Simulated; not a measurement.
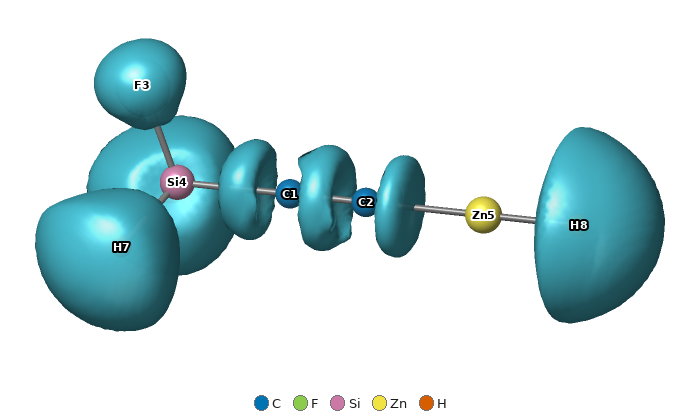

The picture shows: C2H3FSiZn (SMILES F[SiH2]C#[C][ZnH]). Isosurface of the electron localisation function at 0.8 (cyan), seen at a tilt. Only the valence region is drawn (cores and ρ < 0.01 e/Å³ removed).

Geometry: PBE0-D3(BJ)/def2-SVP.

All numbers below come from isolated molecule in a Gaussian basis; Kohn-Sham density functional theory, functional PBE0.

```xyz
8

C    -0.8578   -1.2438    0.0086
C    -1.4026   -0.2074    0.3786
F     0.1153   -3.7966    0.6925
Si   -0.0483   -2.7740   -0.5592
Zn   -2.2457    1.3914    0.9621
H    -0.8856   -3.4448   -1.5881
H     1.3108   -2.4712   -1.0798
H    -2.9259    2.6828    1.4298
```

**Where are the electrons localised?**

At this value the surface marks out one region between bonded C–C atoms (shared pairs), one region between bonded C–Si atoms (shared pairs), three regions around hydrogen nuclei, one lobe of the valence shell of C pointing towards Zn (polar bonds) and one region wrapped around F (its valence shell).

Values along some short contacts:
C–C (1.23 Å): the ELF peaks at about 0.85 between the atoms (a multiple bond). Si–F (1.62 Å): the ELF peaks at about 0.85 in the valence shell of F, 0.6 Å from its nucleus, and is about 0.55 at the midpoint.

Cost: the run behind this (8 atoms in its input) took 35 s of wall time on 2 threads of AMD EPYC (Zen 3). Command: `dft run input.yaml --threads 2 --pin off --max-ram 4350MiB --events-out events.jsonl --progress --plain --runs-dir runs`. The host was shared, and the program was a development build.
